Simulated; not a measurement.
# Co(0001) / 3.5 Å vacuum / Co(0001): current against voltage

Aim: the current through Co(0001) / 3.5 Å vacuum / Co(0001) against voltage, with the density solved under bias.

Method: plane-wave DFT, PBE, PAW files, collinear spin; density and current solved under bias between two reservoirs (Landauer), atoms on ideal sites; PAW set soft_1.

**1. The structure**

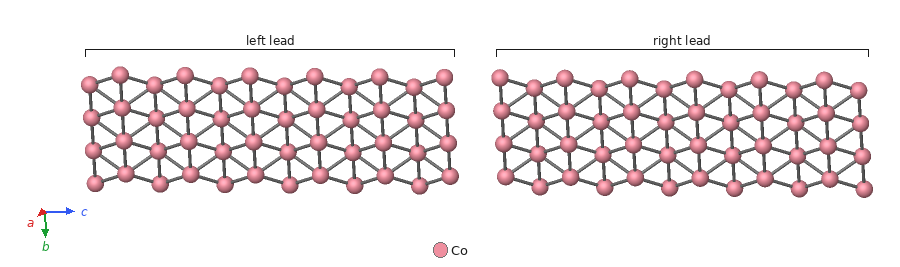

Start, viewed from the side, with the c axis across the page; cobalt pink. 1×4×1 cells are drawn.

The cell holds 24 atoms: 24 Co. Its edges and angles: a = 2.505 Å, b = 2.505 Å, c = 62.482 Å, α = 90.0°, β = 90.0°, γ = 120.0°. It derives from Co. Regions: left lead, 12 atoms (12 Co); right lead, 12 atoms (12 Co). Vacuum lies along c.

**2. Parallel moments**

The density is solved on a 9×9 mesh with one point along the slab's normal, since vacuum closes the cell; the transmission takes a finer 24×24 mesh, because tunnelling weighs small parts of the zone. The current is taken at 300 K, and the energy step of 0.036 eV resolves that Fermi function; the density is filled with the wider smearing of 0.1 eV, which the coarser mesh needs. The outer part of each lead acts as a reservoir.

input.yaml reads:

```yaml
crystal:
  lattice:
    - [2.5054, 0.0, 0.0]
    - [-1.2527, 2.1697400466, 0.0]
    - [0.0, 0.0, 62.4823]
  atoms:
    - { symbol: Co, position: [0.3333333333, 0.6666666667, 0.1120317274], spin: 2.0 }
    - { symbol: Co, position: [0.6666666667, 0.3333333333, 0.1447553947], spin: 2.0 }
    - { symbol: Co, position: [0.3333333333, 0.6666666667, 0.1774790621], spin: 2.0 }
    - { symbol: Co, position: [0.6666666667, 0.3333333333, 0.2102027294], spin: 2.0 }
    - { symbol: Co, position: [0.3333333333, 0.6666666667, 0.2429263968], spin: 2.0 }
    - { symbol: Co, position: [0.6666666667, 0.3333333333, 0.2756500641], spin: 2.0 }
    - { symbol: Co, position: [0.3333333333, 0.6666666667, 0.3083737314], spin: 2.0 }
    - { symbol: Co, position: [0.6666666667, 0.3333333333, 0.3410973988], spin: 2.0 }
    - { symbol: Co, position: [0.3333333333, 0.6666666667, 0.3738210661], spin: 2.0 }
    - { symbol: Co, position: [0.6666666667, 0.3333333333, 0.4065447335], spin: 2.0 }
    - { symbol: Co, position: [0.3333333333, 0.6666666667, 0.4392684008], spin: 2.0 }
    - { symbol: Co, position: [0.6666666667, 0.3333333333, 0.4719920682], spin: 2.0 }
    - { symbol: Co, position: [0.6666666667, 0.3333333333, 0.5280079318], spin: 2.0 }
    - { symbol: Co, position: [0.3333333333, 0.6666666667, 0.5607315992], spin: 2.0 }
    - { symbol: Co, position: [0.6666666667, 0.3333333333, 0.5934552665], spin: 2.0 }
    - { symbol: Co, position: [0.3333333333, 0.6666666667, 0.6261789339], spin: 2.0 }
    - { symbol: Co, position: [0.6666666667, 0.3333333333, 0.6589026012], spin: 2.0 }
    - { symbol: Co, position: [0.3333333333, 0.6666666667, 0.6916262686], spin: 2.0 }
    - { symbol: Co, position: [0.6666666667, 0.3333333333, 0.7243499359], spin: 2.0 }
    - { symbol: Co, position: [0.3333333333, 0.6666666667, 0.7570736032], spin: 2.0 }
    - { symbol: Co, position: [0.6666666667, 0.3333333333, 0.7897972706], spin: 2.0 }
    - { symbol: Co, position: [0.3333333333, 0.6666666667, 0.8225209379], spin: 2.0 }
    - { symbol: Co, position: [0.6666666667, 0.3333333333, 0.8552446053], spin: 2.0 }
    - { symbol: Co, position: [0.3333333333, 0.6666666667, 0.8879682726], spin: 2.0 }
magnetization:
  spin_polarized: true
kpoints:
  mp_grid: { grid: [9, 9, 1] }
hamiltonian:
  xc: pbe
  pseudopotentials: { kind: paw, paw: { folder: soft_1 } }
scf:
  occupations: { method: fermi_dirac, width: 0.1 }
  max_iter: 80
output:
  current_voltage:
    leads: [[5, 7], [17, 19]]
    bias: [0.2, 0.5, 1.0]
    kmesh: [24, 24]
    de: 0.036
    electrode_ends: [11, 12]
  write_potential: true
  write_density: true
  volumetric_format: npy
```

Command:

```console
$ dft run input.yaml --threads 4 --pin off --max-ram 15360MiB --backend cpu --events-out ev --progress --plain --runs-dir out
```

Numbers of over 12 decimals in the logs are rounded to 6 here.

The program printed:

```text
Engine: dft, aarch64-unknown-linux-gnu
Pseudopotentials: kind: paw
Pseudopotential: Co, paw, valence charge 17, recommended cutoff 420 eV (normal), soft_1/Co.paw
Functional definition: PBE
  parameter kappa = 0.804
  parameter beta = 0.066725
  exchange = pbe_x(kappa = kappa, mu = beta*pi^2/3)
  correlation = pbe_c(beta = beta)
Crystal: 24 atoms, lattice volume = 339.658 Å³
Basis set: ecut = 420 eV, 6599 PW (Γ)
Bands: 274, of which v1, the nominal top of the filled ones, is band 204 counted from 1 (203 counted from 0)
Symmetry: 12 space group operations
Space group: P-6m2 (ITA 187), of the structure as read, at distance tolerance 7.0e-5 Å
Magnetic group: BNS 187.209 (UNI 1439), of the structure as read, at distance tolerance 7.0e-5 Å
k-points: 12 of 81 (time reversal used)
Non-local potential: Co, projectors of the file, l = 0: 3, l = 1: 2, l = 2: 3, l = 3: 1
PAW form: soft (Blöchl's): semilocal exchange-correlation on the pseudo side does not see the compensation charge
PAW one-centre angular grid: Co, 590 points (default); XC on 64 Gauss nodes
Initial density: superposition of atomic densities (neutral atoms: chi_scale 0, normalization atom)
Starting moments: Σ|m| = 48 μB on 24 of 24 sites
Initial wavefunctions: pseudopotential atomic-orbital guess
Functional: x = pbe(κ = 0.804, μ = 0.219515), c = pbe(β = 0.066725)
SCF iter   1: F=—  HF=-123016.890834 eV  |F-HF|=—  |Δ(HF+E_count)|=         —  Δρ=5.40e-2 (↑3.18e-2 ↓5.40e-2)  dr2=4.21e1  dr2_m=1.32e0  M=42.787 μB ∫|m|=44.458 μB  β_m=0.30  ethr=3.10e-3  ⟨swp⟩=6.5  Hψ=25410  notcnv=0  defer=470
Mixer restart at iter 1: flushing history
preconditioner: auto → LDOS  [metal: Δε(μ)=0.002 eV  Ē_g=8.314 eV  σ=0.100 eV  W_gap=0.01  n_scr=54 (ndim 8)  ℏωp=29.6 eV  f_vac=0.184  D(μ)=26.19/eV (n_scr^D=356)]
spin=Collinear: LDOS preconditioning applied to the charge; magnetization (m = ρ↑ − ρ↓) channel mixes plain (no charge-response kernel on spin).
SCF iter   2: F=—  HF=-123010.193781 eV  |F-HF|=—  |Δ(HF+E_count)|=    6.70e0  Δρ=2.77e-2 (↑2.77e-2 ↓1.36e-2)  dr2=3.52e0  dr2_m=7.17e-1  M=42.745 μB ∫|m|=44.922 μB  β_m=0.30  ethr=3.10e-3  ⟨swp⟩=2.8  Hψ=10914  notcnv=0  defer=779
SCF iter   3: F=—  HF=-123016.107638 eV  |F-HF|=—  |Δ(HF+E_count)|=    5.91e0  Δρ=1.58e-2 (↑1.58e-2 ↓9.53e-3)  dr2=1.21e0  dr2_m=2.39e-1  M=41.818 μB ∫|m|=44.364 μB  β_m=0.51  ethr=8.64e-4  ⟨swp⟩=2.8  Hψ=9661  notcnv=0  defer=779
SCF iter   4: F=—  HF=-123023.777542 eV  |F-HF|=—  |Δ(HF+E_count)|=    7.67e0  Δρ=1.25e-2 (↑5.84e-3 ↓1.25e-2)  dr2=4.96e-1  dr2_m=1.16e-1  M=39.692 μB ∫|m|=43.233 μB  β_m=0.75  ethr=2.96e-4  ⟨swp⟩=2.8  Hψ=10518  notcnv=0  defer=779
SCF iter   5: F=—  HF=-123025.294654 eV  |F-HF|=—  |Δ(HF+E_count)|=    1.52e0  Δρ=5.90e-3 (↑5.22e-3 ↓5.90e-3)  dr2=4.51e-1  dr2_m=1.79e-2  M=38.679 μB ∫|m|=42.718 μB  β_m=0.78  ethr=1.22e-4  ⟨swp⟩=2.2  Hψ=11754  notcnv=0  defer=789
SCF iter   6: F=—  HF=-123025.322571 eV  |F-HF|=—  |Δ(HF+E_count)|=   2.79e-2  Δρ=7.46e-3 (↑6.63e-3 ↓7.46e-3)  dr2=4.01e-1  dr2_m=6.74e-3  M=38.251 μB ∫|m|=42.555 μB  β_m=0.61  ethr=1.10e-4  ⟨swp⟩=2.2  Hψ=12515  notcnv=0  defer=818
SCF iter   7: F=—  HF=-123025.307238 eV  |F-HF|=—  |Δ(HF+E_count)|=   1.53e-2  Δρ=1.93e-3 (↑1.85e-3 ↓1.93e-3)  dr2=3.08e-2  dr2_m=4.81e-4  M=38.360 μB ∫|m|=42.591 μB  β_m=0.58  ethr=9.82e-5  ⟨swp⟩=2.0  Hψ=9915  notcnv=0  defer=820
SCF iter   8: F=—  HF=-123025.308496 eV  |F-HF|=—  |Δ(HF+E_count)|=   1.26e-3  Δρ=5.81e-4 (↑5.81e-4 ↓3.20e-4)  dr2=1.98e-3  dr2_m=8.29e-5  M=38.413 μB ∫|m|=42.615 μB  β_m=0.64  ethr=7.56e-6  ⟨swp⟩=2.1  Hψ=10060  notcnv=0  defer=816
SCF iter   9: F=—  HF=-123025.308685 eV  |F-HF|=—  |Δ(HF+E_count)|=   1.89e-4  Δρ=2.43e-4 (↑2.43e-4 ↓1.49e-4)  dr2=8.58e-4  dr2_m=3.51e-5  M=38.427 μB ∫|m|=42.623 μB  β_m=0.59  ethr=4.85e-7  ⟨swp⟩=2.3  Hψ=11344  notcnv=0  defer=816
SCF iter  10: F=—  HF=-123025.308619 eV  |F-HF|=—  |Δ(HF+E_count)|=   6.54e-5  Δρ=9.85e-5 (↑7.22e-5 ↓9.85e-5)  dr2=1.04e-4  dr2_m=8.82e-6  M=38.427 μB ∫|m|=42.622 μB  β_m=0.59  ethr=2.10e-7  ⟨swp⟩=2.0  Hψ=8447  notcnv=0  defer=816
SCF iter  11: F=—  HF=-123025.308607 eV  |F-HF|=—  |Δ(HF+E_count)|=   1.27e-5  Δρ=6.14e-5 (↑4.32e-5 ↓6.14e-5)  dr2=3.56e-5  dr2_m=1.02e-6  M=38.427 μB ∫|m|=42.622 μB  β_m=0.54  ethr=2.55e-8  ⟨swp⟩=2.0  Hψ=9012  notcnv=0  defer=816
SCF iter  12: F=—  HF=-123025.308616 eV  |F-HF|=—  |Δ(HF+E_count)|=   8.82e-6  Δρ=1.79e-5 (↑1.79e-5 ↓1.55e-5)  dr2=2.07e-6  dr2_m=2.43e-7  M=38.425 μB ∫|m|=42.622 μB  β_m=0.58  ethr=8.73e-9  ⟨swp⟩=2.3  Hψ=9672  notcnv=0  defer=816
SCF iter  13: F=—  HF=-123025.308616 eV  |F-HF|=—  |Δ(HF+E_count)|=   6.36e-7  Δρ=1.07e-5 (↑1.07e-5 ↓9.13e-6)  dr2=1.61e-6  dr2_m=9.85e-8  M=38.425 μB ∫|m|=42.622 μB  β_m=0.56  ethr=5.07e-10  ⟨swp⟩=3.1  Hψ=13965  notcnv=0  defer=816
SCF iter  14: F=—  HF=-123025.308616 eV  |F-HF|=—  |Δ(HF+E_count)|=   1.04e-7  Δρ=4.60e-6 (↑4.27e-6 ↓4.60e-6)  dr2=1.56e-7  dr2_m=3.77e-8  M=38.424 μB ∫|m|=42.622 μB  β_m=0.74  ethr=3.96e-10  ⟨swp⟩=2.5  Hψ=9333  notcnv=0  defer=816
SCF iter  15: F=—  HF=-123025.308616 eV  |F-HF|=—  |Δ(HF+E_count)|=   1.26e-7  Δρ=4.28e-6 (↑4.28e-6 ↓3.46e-6)  dr2=2.71e-7  dr2_m=9.96e-9  M=38.424 μB ∫|m|=42.622 μB  β_m=0.74  ethr=3.83e-11  ⟨swp⟩=2.8  Hψ=12462  notcnv=0  defer=816
SCF iter  16: F=-123025.308616 eV  HF=-123025.308616 eV  |F-HF|=5.02e-8  |Δ(HF+E_count)|=   3.35e-8  Δρ=2.47e-6 (↑1.35e-6 ↓2.47e-6)  dr2=5.45e-8  dr2_m=2.99e-9  M=38.424 μB ∫|m|=42.622 μB  ethr=2.45e-11  ⟨swp⟩=12.2  Hψ=34370  notcnv=0
SCF 1 converged in 16 iterations: F = -123025.308616 eV  dr2 = 5.45e-8
  greatest PAW one-centre occupation: 1.001 electrons in one spin orbital (limit 2), on the Co atom at site 12 (counted from 0), in its partial waves of l = 1
bias +0 V, iteration  1: dr2 8.83e-2 eV, mean Fermi level 13.2806 eV
bias +0 V, iteration  2: dr2 3.97e-2 eV, mean Fermi level 13.2817 eV
bias +0 V, iteration  3: dr2 6.41e-3 eV, mean Fermi level 13.2795 eV
bias +0 V, iteration  4: dr2 1.51e-3 eV, mean Fermi level 13.2847 eV
bias +0 V, iteration  5: dr2 2.84e-4 eV, mean Fermi level 13.2826 eV
bias +0 V, iteration  6: dr2 5.45e-5 eV, mean Fermi level 13.2807 eV
bias +0 V, iteration  7: dr2 2.02e-5 eV, mean Fermi level 13.2812 eV
bias +0 V, iteration  8: dr2 1.94e-5 eV, mean Fermi level 13.2819 eV
bias +0 V, iteration  9: dr2 3.34e-6 eV, mean Fermi level 13.2821 eV
bias +0 V, iteration 10: dr2 9.57e-7 eV, mean Fermi level 13.2821 eV
bias +0 V, iteration 11: dr2 1.12e-6 eV, mean Fermi level 13.2821 eV
bias +0 V, iteration 12: dr2 6.21e-7 eV, mean Fermi level 13.2821 eV
bias +0 V, iteration 13: dr2 3.72e-7 eV, mean Fermi level 13.2820 eV
bias +0 V, iteration 14: dr2 5.70e-8 eV, mean Fermi level 13.2821 eV
bias +0.2 V, iteration  1: dr2 1.26e2 eV, mean Fermi level 13.2806 eV
bias +0.2 V, iteration  2: dr2 5.16e1 eV, mean Fermi level 13.2832 eV
bias +0.2 V, iteration  3: dr2 2.29e-1 eV, mean Fermi level 13.2828 eV
bias +0.2 V, iteration  4: dr2 7.87e-2 eV, mean Fermi level 13.2821 eV
bias +0.2 V, iteration  5: dr2 2.18e-2 eV, mean Fermi level 13.2848 eV
bias +0.2 V, iteration  6: dr2 1.51e-2 eV, mean Fermi level 13.2825 eV
bias +0.2 V, iteration  7: dr2 4.43e-3 eV, mean Fermi level 13.2834 eV
bias +0.2 V, iteration  8: dr2 6.40e-3 eV, mean Fermi level 13.2824 eV
bias +0.2 V, iteration  9: dr2 8.09e-5 eV, mean Fermi level 13.2830 eV
bias +0.2 V, iteration 10: dr2 7.44e-4 eV, mean Fermi level 13.2824 eV
bias +0.2 V, iteration 11: dr2 2.29e-4 eV, mean Fermi level 13.2826 eV
bias +0.2 V, iteration 12: dr2 1.69e-5 eV, mean Fermi level 13.2825 eV
bias +0.2 V, iteration 13: dr2 3.43e-6 eV, mean Fermi level 13.2826 eV
bias +0.2 V, iteration 14: dr2 6.15e-6 eV, mean Fermi level 13.2825 eV
bias +0.2 V, iteration 15: dr2 1.37e-6 eV, mean Fermi level 13.2826 eV
bias +0.2 V, iteration 16: dr2 1.70e-7 eV, mean Fermi level 13.2826 eV
bias +0.2 V, iteration 17: dr2 3.98e-8 eV, mean Fermi level 13.2826 eV
bias +0.5 V, iteration  1: dr2 3.95e1 eV, mean Fermi level 13.2833 eV
bias +0.5 V, iteration  2: dr2 1.53e1 eV, mean Fermi level 13.2859 eV
bias +0.5 V, iteration  3: dr2 3.46e-1 eV, mean Fermi level 13.2843 eV
bias +0.5 V, iteration  4: dr2 3.61e-2 eV, mean Fermi level 13.2873 eV
bias +0.5 V, iteration  5: dr2 3.87e-3 eV, mean Fermi level 13.2844 eV
bias +0.5 V, iteration  6: dr2 2.54e-3 eV, mean Fermi level 13.2843 eV
bias +0.5 V, iteration  7: dr2 6.05e-4 eV, mean Fermi level 13.2851 eV
bias +0.5 V, iteration  8: dr2 6.08e-4 eV, mean Fermi level 13.2842 eV
bias +0.5 V, iteration  9: dr2 1.83e-4 eV, mean Fermi level 13.2847 eV
[...]
bias +1 V, iteration  4: dr2 7.23e-3 eV, mean Fermi level 13.2891 eV
bias +1 V, iteration  5: dr2 1.81e-3 eV, mean Fermi level 13.2862 eV
bias +1 V, iteration  6: dr2 2.77e-4 eV, mean Fermi level 13.2890 eV
bias +1 V, iteration  7: dr2 5.57e-4 eV, mean Fermi level 13.2882 eV
bias +1 V, iteration  8: dr2 1.31e-4 eV, mean Fermi level 13.2886 eV
bias +1 V, iteration  9: dr2 1.13e-4 eV, mean Fermi level 13.2883 eV
bias +1 V, iteration 10: dr2 4.53e-5 eV, mean Fermi level 13.2884 eV
bias +1 V, iteration 11: dr2 2.05e-5 eV, mean Fermi level 13.2883 eV
bias +1 V, iteration 12: dr2 1.34e-6 eV, mean Fermi level 13.2884 eV
bias +1 V, iteration 13: dr2 1.98e-6 eV, mean Fermi level 13.2883 eV
bias +1 V, iteration 14: dr2 4.97e-7 eV, mean Fermi level 13.2884 eV
bias +1 V, iteration 15: dr2 9.03e-8 eV, mean Fermi level 13.2883 eV
transmission: 384 of 3782 steps passed
transmission: 764 of 3782 steps passed
[...]
transmission: 3782 of 3782 steps passed
WARN: The output density's exchange-correlation potential varies sharply where the density is thin. Do not read a vacuum level from v_tot or v_xc, or from such a field of the output density. On a cell that repeats whose density bears no net charge and no dipole along the vacuum's axis use v_es (v_loc + v_h of the components); under efield.dipole_correction with no amplitude use v_es + v_field, which holds any externa [...]
SCF converged after 16 iterations
Magnetization: 38.4242 μB (223.2121 up, 184.7879 down)
Absolute magnetization: 42.6689 μB (∫|ρ↑−ρ↓|, with the PAW one-centre terms)
Spin contamination: 0.7514 ħ² per cell (⟨S²⟩ above its minimum at these occupations)
Per-site moments (μB) at R_I (Å): [(1.770074, 1.033141), (1.688043, 1.033141), (1.650224, 1.033141), (1.656283, 1.033141), (1.654005, 1.033141), (1.652707, 1.033141), (1.654330, 1.033141), (1.656267, 1.033141), (1.655460, 1.033141), (1.646952, 1.033141), (1.678819, 1.033141), (1.777472, 1.033141), (1.777472, 1.033141), (1.678819, 1.033141), (1.646952, 1.033141), (1.655460, 1.033141), (1.656267, 1.033141), (1.654330, 1.033141), (1.652707, 1.033141), (1.654005, 1.033141), (1.656283, 1.033141), (1.650224, 1.033141), (1.688043, 1.033141), (1.770074, 1.033141)]
Free energy (F): -123025.308616 eV
Harris-Foulkes:  -123025.308616 eV  (|F-HF|=5.02e-8)
Internal energy: -123024.498438 eV  (E = F + TS)
E sigma→0 (E₀):  -123024.903527 eV
Entropy (-TS):   -0.810179 eV (-33.757 meV/atom)
Fermi energy:    13.278590 eV
--- Per-component energies (eV) ---
  E_band       = -8050.307415
  E_kinetic    = 6984.700946
  E_local      = -1014308.272729  (includes V_loc(G=0)·N_el)
  E_nonlocal   = 10429.248011
  E_hartree    = 502492.109521
  E_xc         = -2202.170891
  E_vxc        = -2833.506918  (∫ρ·V_xc dr)
  E_paw        = -37720.244161  (= ΣΔE_a)
  E_vpaw       = -13306.679349  (= ΣTr[D̂ρ^β])
  E_aug_tail   = -0.000292  (compensation charges beyond the density's cutoff)
  E_ewald      = 411300.131157
  E_smearing   = -0.810179  (= −TS)
  E_closure    = 0.000000  (closes the sum)
  Σ components = -123025.308616   (vs F -123025.308616, Δ=0.00e0)
--- Band table (eV; the first three rows and the last of 24) ---
  k-point 0 ↑: bands = [... 200 lower, 11.7376, 11.7397, 11.7397, 11.8012, 11.8863, 11.8863, 11.8888, 11.8888, ... 66 higher]
  k-point 1 ↑: bands = [... 200 lower, 11.5416, 11.5437, 11.5603, 11.6482, 11.6786, 11.6937, 11.6961, 11.7794, ... 66 higher]
  k-point 2 ↑: bands = [... 200 lower, 11.6435, 11.6545, 11.6788, 11.6806, 11.7535, 11.7560, 11.7582, 11.8417, ... 66 higher]
  k-point 11 ↓: bands = [... 200 lower, 14.1716, 14.1729, 14.2151, 14.2181, 14.2201, 14.2203, 14.2232, 14.2254, ... 66 higher]
--- Current–voltage curve ---
  leads      : [5, 7] from 7.00 to 29.49 and [17, 19] from 32.99 to 55.48 Å, reservoirs outside 21.31 and 41.17
  electrodes : end at 29.49 and 32.99 Å
  density    : 289 bands, filled at a thermal energy of 1.000e-1 eV; current at 300 K
  bias (V)   current (A)   every other point   every other energy   edges, levels   drop (V)   electrons moved   misfit (meV)   iterations
        +0      0.0000e0            0.0000e0             0.0000e0        0.0000e0     +0.000            0.00e0           40.6   14
      +0.2     3.8464e-6           4.0116e-6            3.8423e-6       1.6986e-8     +0.165           1.38e-3           55.3   17
      +0.5     9.1100e-6           9.2947e-6            9.1124e-6       4.0397e-8     +0.430           4.75e-3           71.7   16
        +1     1.7057e-5           1.6886e-5            1.7071e-5       2.7908e-7     +0.843           9.68e-3          104.4   15
  At 0 V the conductance is 2.1647e-5 S, 3.9821e14 S/m².
```

It took 33 min on 4 threads of Arm Neoverse V2, shared host; peak memory 3.5 GiB; 2.1 h of CPU time.

This step gave:

| Quantity | Value |
| --- | --- |
| free energy | -123025.3086 eV |
| energy at zero smearing | -123024.9035 eV |
| Fermi energy | 13.28 eV |
| magnetization | 38.42 μB |
| absolute magnetization | 42.67 μB |
| conductance at 0 V | 3.98e14 S/m² |
| conductance at 0 V per cell | 0.2794 G₀ |
| current at 0.2 V | 3.85e-6 A |
| voltage drop at 0.2 V | 0.1648 V |
| current at 0.5 V | 9.11e-6 A |
| voltage drop at 0.5 V | 0.4303 V |
| current at 1 V | 1.71e-5 A |
| voltage drop at 1 V | 0.8426 V |
| cell area | 5.436 Å² |
| I/V at the lowest positive bias, per cell | 0.2482 G₀ |

Cell area 5.436 Å². Table of current through one cell by bias:

```
bias (V)  I (μA)  current ampere up (μA)  current_ampere down (μA)
   0.000       0                       0                         0
   0.200    3.85                    2.62                      1.23
   0.500    9.11                    6.25                      2.86
   1.000    17.1                    11.3                      5.73
```

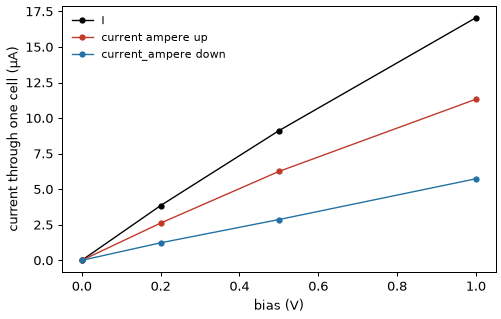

Current through one cell against bias.

Curves for up to five of the biases; the window between the two Fermi levels is ±V/2. Table of transmission per spin, zone mean, spin up by energy, zero at the mean Fermi level; read off at these points:

```
energy (eV)    0 V  0.2 V  0.5 V    1 V
      -0.60      -      -      -  0.199
      -0.40      -      -  0.277  0.246
      -0.20  0.330  0.318  0.295  0.262
       0.00  0.341  0.339  0.315  0.299
       0.14  0.347  0.344  0.342  0.315
       0.20  0.345  0.349  0.345  0.305
       0.40      -      -  0.341  0.338
       0.60      -      -      -  0.348
```

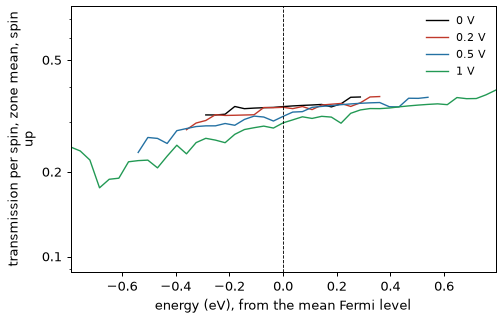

Transmission per spin, zone mean, spin up against energy.

Curves for up to five of the biases; the window between the two Fermi levels is ±V/2. Table of transmission per spin, zone mean, spin down by energy, zero at the mean Fermi level; read off at these points:

```
energy (eV)    0 V   0.2 V   0.5 V     1 V
       -0.7      -       -       -   0.139
       -0.6      -       -       -   0.110
       -0.5      -       -  0.0880   0.109
       -0.4      -       -   0.118  0.0878
       -0.3      -   0.116   0.130   0.143
       -0.2  0.116  0.0910   0.103   0.121
       -0.1  0.146   0.132   0.110   0.101
        0.0  0.224   0.154   0.166   0.104
        0.1  0.241   0.190   0.157   0.125
        0.2  0.253   0.208   0.198   0.203
        0.3      -   0.242   0.218   0.209
        0.4      -       -   0.256   0.231
        0.5      -       -   0.286   0.244
        0.6      -       -       -   0.254
        0.7      -       -       -   0.266
```

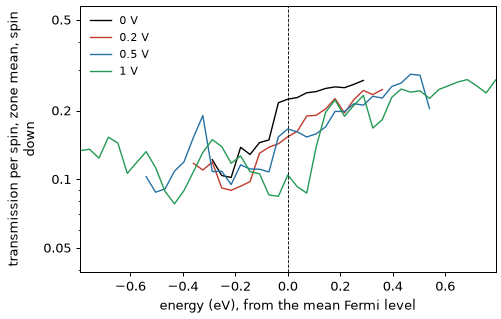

Transmission per spin, zone mean, spin down against energy.

(Continued in part 2 of 2.)

[Logs are printed without paths, hosts, clocks, repeated set-up lines and the standing remarks that a program may print on its own settings, such as how far it seeks lower states.]

[Hosts, paths, dates, database ids (printed as entryN), source tags and the programs' standing remarks are cut or masked in the printed files.]
